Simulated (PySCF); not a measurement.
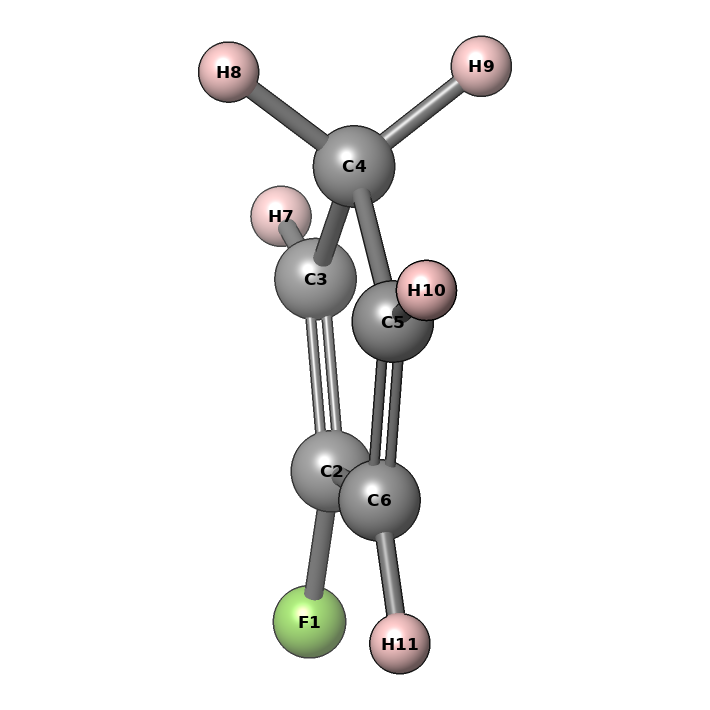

C2 lies behind C6. The molecule seen a little off the C6–C2 bond, C6 in front. Distant atoms are faded towards the background colour. The geometry was computed by an optimisation with PBE0-D3(BJ)/def2-SVP. No frequency run is at hand to confirm it as a minimum.

Question: What is the torsion angle C5–C6–C2–F1? The sign is positive where the front bond must turn clockwise to cover the back bond.

Answer: 180°, antiperiplanar (anti).

The PBE0-D3(BJ)/def2-SVP geometry optimisation behind this (11 atoms in its input) took 60 s (wall time) on one thread of Arm Neoverse N1, with a peak memory of 0.45 GiB. The host was shared, so the time is rough.
